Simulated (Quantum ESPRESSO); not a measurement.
# Ta (Im-3m): phonons and their coupling to the electrons

How strong is the electron-phonon coupling in Ta (Im-3m)?

Main program and level: Quantum ESPRESSO 7.5; DFT PBEsol, scalar-relativistic, plane waves, PseudoDojo norm-conserving pseudopotentials.

## (1) The structure

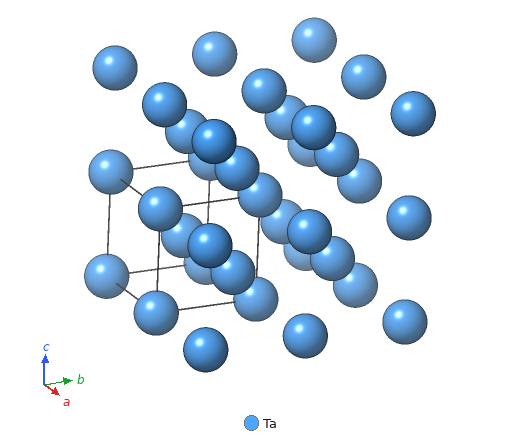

The cell as given, slightly off an axis (tantalum blue). 2×2×2 cells are drawn. This picture shows the conventional cell, with its axes. Some periodic images of atoms are drawn too.

## (2) A probe with smearing

A cheap run with smearing and empty bands tells whether the crystal has a gap, which decides between fixed occupations and smearing later on.

probe.in

```
&control
   calculation = 'scf'
   prefix = 'x'
   outdir = './tmp'
   pseudo_dir = './pseudo'
   tprnfor = .true.
   tstress = .true.
   verbosity = 'high'
/
&system
   ibrav = 0
   nat = 1
   ntyp = 1
   ecutwfc = 58.0
   occupations = 'smearing'
   smearing = 'gaussian'
   degauss = 0.01
/
&electrons
   conv_thr = 1.0d-07
   mixing_beta = 0.7
   electron_maxstep = 100
/
ATOMIC_SPECIES
 Ta    180.9479  Ta.upf
CELL_PARAMETERS angstrom
    -1.651280000    1.651280000    1.651280000
     1.651280000   -1.651280000    1.651280000
     1.651280000    1.651280000   -1.651280000
ATOMIC_POSITIONS crystal
 Ta     0.000000000   0.000000000   0.000000000
K_POINTS automatic
 8 8 8 0 0 0
```

Started as:

```console
OMP_NUM_THREADS=1 mpirun -n 4 pw.x -nk 4 -in probe.in > probe.out
```

The program printed:

```text
[banners, grids, parts of the stress and lines that vanish by symmetry left out]
Program PWSCF v.7.5
     Message from routine setup:
     using ibrav=0 with symmetry is DISCOURAGED, use correct ibrav instead
[...]
kinetic-energy cutoff     =      58.0000  Ry
     charge density cutoff     =     232.0000  Ry
     scf convergence threshold =      1.0E-07
[...]
Exchange-correlation= PBESOL
                           (   1   4  10   8   0   0   0)
[...]
48 Sym. Ops., with inversion, found
[...]
(     0          1          0      )
                  (     0          0          1      )
[...]
(  0.0000000  1.0000000 -0.0000000 )
                  ( -0.0000000 -0.0000000  1.0000000 )
[...]
(     1          0          0      )
                  (    -1         -1         -1      )
[...]
(  1.0000000  0.0000000  0.0000000 )
                  ( -0.0000000 -1.0000000 -0.0000000 )
[...]
(    -1          0          0      )
                  (     0          0         -1      )
[...]
( -1.0000000 -0.0000000  0.0000000 )
                  (  0.0000000  1.0000000 -0.0000000 )
[...]
number of k points=    29  Gaussian smearing, width (Ry)=  0.0100
[...]
End of self-consistent calculation
[...]
the Fermi energy is    18.2988 ev
!    total energy              =    -130.16509135 Ry
[...]
convergence has been achieved in   5 iterations
[...]
atom    1 type  1   force =     0.00000000    0.00000000    0.00000000
[...]
Total force =     0.000000     Total SCF correction =     0.000000
[...]
total   stress  (Ry/bohr**3)                   (kbar)     P=      -56.08
[...]
XML data file, charge density, pseudopotentials, collected wavefunctions

   JOB DONE.
```

It took 1.5 s on 4 MPI ranks of Arm Neoverse V2, shared host.

Read from the output:

- volume per atom: 18.01 Å³
- pressure: -5.608 GPa
- gap on the k-mesh: 0 eV

No gap opens on this mesh, so smearing is kept; the start stands at -5.6 GPa.

## (3) Relaxation

The relaxation runs at a cutoff a fifth above that of the response, since stress converges more slowly with the basis than frequencies do. Forces and stress are brought to rest with tight thresholds.

relax.in

```
&control
   calculation = 'vc-relax'
   prefix = 'x'
   outdir = './tmp'
   pseudo_dir = './pseudo'
   tprnfor = .true.
   tstress = .true.
   forc_conv_thr = 2.0d-05
   etot_conv_thr = 1.0d-07
   nstep = 40
/
&system
   ibrav = 0
   nat = 1
   ntyp = 1
   ecutwfc = 70
   occupations = 'smearing'
   smearing = 'mv'
   degauss = 0.02
/
&electrons
   conv_thr = 1.0d-11
   mixing_beta = 0.7
   electron_maxstep = 100
/
&ions
/
&cell
   press_conv_thr = 0.2
/
ATOMIC_SPECIES
 Ta    180.9479  Ta.upf
CELL_PARAMETERS angstrom
    -1.651280000    1.651280000    1.651280000
     1.651280000   -1.651280000    1.651280000
     1.651280000    1.651280000   -1.651280000
ATOMIC_POSITIONS crystal
 Ta     0.000000000   0.000000000   0.000000000
K_POINTS automatic
 16 16 16 0 0 0
```

Started as:

```console
OMP_NUM_THREADS=1 mpirun -n 4 pw.x -nk 4 -in relax.in > relax.out
```

The program printed:

```text
[banners, grids, parts of the stress and lines that vanish by symmetry left out]
[banner, memory and clock lines left out]
Program PWSCF v.7.5

[...]
kinetic-energy cutoff     =      70.0000  Ry
     charge density cutoff     =     280.0000  Ry
     scf convergence threshold =      1.0E-11
[...]
energy convergence thresh.=      1.0E-07
     force convergence thresh. =      2.0E-05
     press convergence thresh. =      2.0E-01
     Exchange-correlation= PBESOL
                           (   1   4  10   8   0   0   0)
[...]
48 Sym. Ops., with inversion, found
[...]
number of k points=   145  Marzari-Vanderbilt smearing, width (Ry)=  0.0200
[...]
End of self-consistent calculation
[...]
the Fermi energy is    18.2753 ev
!    total energy              =    -130.16253699 Ry
[...]
convergence has been achieved in   7 iterations
[...]
atom    1 type  1   force =     0.00000000    0.00000000    0.00000000
     Total force =     0.000000     Total SCF correction =     0.000000
[...]
total   stress  (Ry/bohr**3)                   (kbar)     P=      -36.61
[...]
number of bfgs steps    =   0
[...]
CELL_PARAMETERS (angstrom)
[...]
ATOMIC_POSITIONS (crystal)
Ta               0.0000000000        0.0000000000        0.0000000000
[...]
New effective cutoffs (rho, wfc):  283.26   70.87
[...]
End of self-consistent calculation
[...]
the Fermi energy is    18.6704 ev
!    total energy              =    -130.16281866 Ry
[...]
convergence has been achieved in   6 iterations
[...]
atom    1 type  1   force =     0.00000000    0.00000000    0.00000000
     Total force =     0.000000     Total SCF correction =     0.000000
[...]
total   stress  (Ry/bohr**3)                   (kbar)     P=        0.36
[...]
number of bfgs steps    =   1
[...]
CELL_PARAMETERS (angstrom)
[...]
ATOMIC_POSITIONS (crystal)
Ta               0.0000000000        0.0000000000        0.0000000000
[...]
New effective cutoffs (rho, wfc):  283.23   70.86
[...]
End of self-consistent calculation
[...]
the Fermi energy is    18.6665 ev
!    total energy              =    -130.16281868 Ry
[...]
convergence has been achieved in   4 iterations
[...]
atom    1 type  1   force =     0.00000000    0.00000000    0.00000000
     Total force =     0.000000     Total SCF correction =     0.000000
[...]
total   stress  (Ry/bohr**3)                   (kbar)     P=       -0.01
[...]
bfgs converged in   3 scf cycles and   2 bfgs steps
[...]
End of BFGS Geometry Optimization
     Final enthalpy           =    -130.1628186831 Ry
     File ./tmp/x.bfgs deleted, as requested
[...]
CELL_PARAMETERS (angstrom)
[...]
ATOMIC_POSITIONS (crystal)
Ta               0.0000000000        0.0000000000        0.0000000000
[...]
Final scf calculation at the relaxed structure.
[...]
kinetic-energy cutoff     =      70.0000  Ry
     charge density cutoff     =     280.0000  Ry
     scf convergence threshold =      1.0E-13
[...]
press convergence thresh. =      2.0E-01
     Exchange-correlation= PBESOL
                           (   1   4  10   8   0   0   0)
[...]
48 Sym. Ops., with inversion, found
[...]
number of k points=   145  Marzari-Vanderbilt smearing, width (Ry)=  0.0200
[...]
c_bands:  1 eigenvalues not converged
     c_bands:  1 eigenvalues not converged
[...]
End of self-consistent calculation
[...]
the Fermi energy is    18.6665 ev
!    total energy              =    -130.16281647 Ry
[...]
convergence has been achieved in   8 iterations
[...]
atom    1 type  1   force =     0.00000000    0.00000000    0.00000000
     Total force =     0.000000     Total SCF correction =     0.000000
[...]
total   stress  (Ry/bohr**3)                   (kbar)     P=       -0.02
[...]
XML data file, charge density, pseudopotentials, collected wavefunctions
```

Run time: 19 s. Hardware: 4 MPI ranks.

The steps of the relaxation:

```tsv
step	energy less that of the first step (eV)	largest force (eV/Å)	pressure (GPa)	volume (Å³)
1	0.0000	0.0000	-3.66	18.01
2	-0.0038	0.0000	0.04	17.68
3	-0.0038	0.0000	0.00	17.68
4	-0.0038	0.0000	0.00	17.68
```

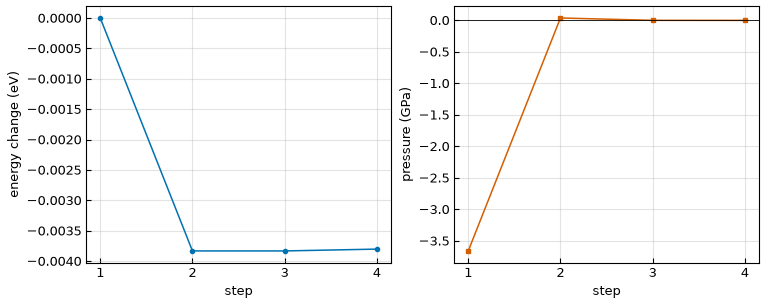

Energy and pressure along the relaxation.

```tsv
conventional cell, symmetrised	before	after	change
a (Å)	3.303	3.282	-0.6 %
b (Å)	3.303	3.282	-0.6 %
c (Å)	3.303	3.282	-0.6 %
volume (Å³/atom)	18.01	17.68	-1.8 %
```

The relaxed structure:

```
CELL_PARAMETERS angstrom
-1.64111 1.64111 1.64111
1.64111 -1.64111 1.64111
1.64111 1.64111 -1.64111
ATOMIC_POSITIONS crystal
Ta 0.00000 0.00000 0.00000
```

The last row of the table of steps is pw.x's closing run on a basis chosen anew for the final cell, so its energy can jump.

Read from the output:

| Quantity | Value |
| --- | --- |
| volume per atom | 17.68 Å³ |
| pressure | -0.002 GPa |

The volume changes by -1.8 % from the cell with which this run began.

## (4) Ground state

Perturbation theory inherits every error of the wavefunctions, so the threshold is set near the limit of the arithmetic. Smearing stays on, as the first look found no gap above 0.3 eV.

scf.in

```
&control
   calculation = 'scf'
   prefix = 'x'
   outdir = './tmp'
   pseudo_dir = './pseudo'
   tprnfor = .true.
   tstress = .true.
/
&system
   ibrav = 0
   nat = 1
   ntyp = 1
   ecutwfc = 58.0
   occupations = 'smearing'
   smearing = 'mv'
   degauss = 0.02
/
&electrons
   conv_thr = 1.0d-12
   mixing_beta = 0.7
   electron_maxstep = 100
/
ATOMIC_SPECIES
 Ta    180.9479  Ta.upf
CELL_PARAMETERS angstrom
    -1.641106325    1.641106325    1.641106325
     1.641106325   -1.641106325    1.641106325
     1.641106325    1.641106325   -1.641106325
ATOMIC_POSITIONS crystal
 Ta     0.000000000   0.000000000   0.000000000
K_POINTS automatic
 16 16 16 0 0 0
```

Started as:

```console
OMP_NUM_THREADS=1 mpirun -n 4 pw.x -nk 4 -in scf.in > scf.out
```

The program printed:

```text
[banners, grids, parts of the stress and lines that vanish by symmetry left out]
[banner, memory and clock lines left out]
Program PWSCF v.7.5

[...]
kinetic-energy cutoff     =      58.0000  Ry
     charge density cutoff     =     232.0000  Ry
     scf convergence threshold =      1.0E-12
[...]
Exchange-correlation= PBESOL
                           (   1   4  10   8   0   0   0)
[...]
48 Sym. Ops., with inversion, found
[...]
number of k points=   145  Marzari-Vanderbilt smearing, width (Ry)=  0.0200
[...]
End of self-consistent calculation
[...]
the Fermi energy is    18.6666 ev
!    total energy              =    -130.16278493 Ry
[...]
convergence has been achieved in   8 iterations
[...]
atom    1 type  1   force =     0.00000000    0.00000000    0.00000000
     Total force =     0.000000     Total SCF correction =     0.000000
[...]
total   stress  (Ry/bohr**3)                   (kbar)     P=       -0.01
[...]
XML data file, charge density, pseudopotentials, collected wavefunctions
```

Elapsed: 5.7 s, on 4 MPI ranks; 22 s of CPU time.

Numbers from this step:

| Quantity | Value |
| --- | --- |
| pressure | -0.001 GPa |

The cell stands at -0.001 GPa, close enough for phonons.

## (5) Levels on a dense mesh

The coupling is a sum over pairs of states at the Fermi level and needs a much denser mesh than the density does.

scf_fit.in, as its differences from scf.in of step 4:

```diff
@@ -16,5 +16,6 @@
    degauss = 0.02
+   la2F = .true.
 /
 &electrons
-   conv_thr = 1.0d-12
+   conv_thr = 1.0d-10
    mixing_beta = 0.7
@@ -31,2 +32,2 @@
 K_POINTS automatic
- 16 16 16 0 0 0
+ 32 32 32 0 0 0
```

Started as:

```console
OMP_NUM_THREADS=1 mpirun -n 4 pw.x -nk 4 -in scf_fit.in > scf_fit.out
```

The program printed:

```text
[banners, grids, parts of the stress and lines that vanish by symmetry left out]
[banner, memory and clock lines left out]
Program PWSCF v.7.5

[...]
kinetic-energy cutoff     =      58.0000  Ry
     charge density cutoff     =     232.0000  Ry
     scf convergence threshold =      1.0E-10
[...]
Exchange-correlation= PBESOL
                           (   1   4  10   8   0   0   0)
[...]
48 Sym. Ops., with inversion, found
[...]
number of k points=   897  Marzari-Vanderbilt smearing, width (Ry)=  0.0200
[...]
End of self-consistent calculation
[...]
the Fermi energy is    18.6652 ev
!    total energy              =    -130.16294566 Ry
[...]
convergence has been achieved in   7 iterations
[...]
atom    1 type  1   force =     0.00000000    0.00000000    0.00000000
     Total force =     0.000000     Total SCF correction =     0.000000
[...]
total   stress  (Ry/bohr**3)                   (kbar)     P=       -1.03
[...]
XML data file, charge density, pseudopotentials, collected wavefunctions
```

The job ended after 27 s (4 MPI ranks; 1.8 min of CPU time).

Numbers from this step:

- pressure: -0.1030 GPa

## (6) Self-consistent run for the response

The run on the dense mesh left its levels for the electron-phonon sums; ph.x needs the ground state on the coarse mesh, so pw.x runs once more in the same folder.

scf.in is that of step 4.

Started as:

```console
OMP_NUM_THREADS=1 mpirun -n 4 pw.x -nk 4 -in scf.in > scf.out
```

The program printed:

```text
[banners, grids, parts of the stress and lines that vanish by symmetry left out]
[banner, memory and clock lines left out]
Program PWSCF v.7.5

[...]
kinetic-energy cutoff     =      58.0000  Ry
     charge density cutoff     =     232.0000  Ry
     scf convergence threshold =      1.0E-12
[...]
Exchange-correlation= PBESOL
                           (   1   4  10   8   0   0   0)
[...]
48 Sym. Ops., with inversion, found
[...]
number of k points=   145  Marzari-Vanderbilt smearing, width (Ry)=  0.0200
[...]
End of self-consistent calculation
[...]
the Fermi energy is    18.6666 ev
!    total energy              =    -130.16278493 Ry
[...]
convergence has been achieved in   8 iterations
[...]
atom    1 type  1   force =     0.00000000    0.00000000    0.00000000
     Total force =     0.000000     Total SCF correction =     0.000000
[...]
total   stress  (Ry/bohr**3)                   (kbar)     P=       -0.01
[...]
XML data file, charge density, pseudopotentials, collected wavefunctions
```

Wall time 5.7 s (4 MPI ranks).

Numbers from this step:

| Property | Result |
| --- | --- |
| pressure | -0.001 GPa |

(Continued in part 2 of 3.)

[Host names and launcher messages were left out of these logs when they were recorded.]

[Logs are printed without paths, hosts, clocks, repeated set-up lines and the standing remarks that a program may print on its own settings, such as how far it seeks lower states.]

[Hosts, paths, dates, database ids (printed as entryN), source tags and the programs' standing remarks are cut or masked in the printed files.]
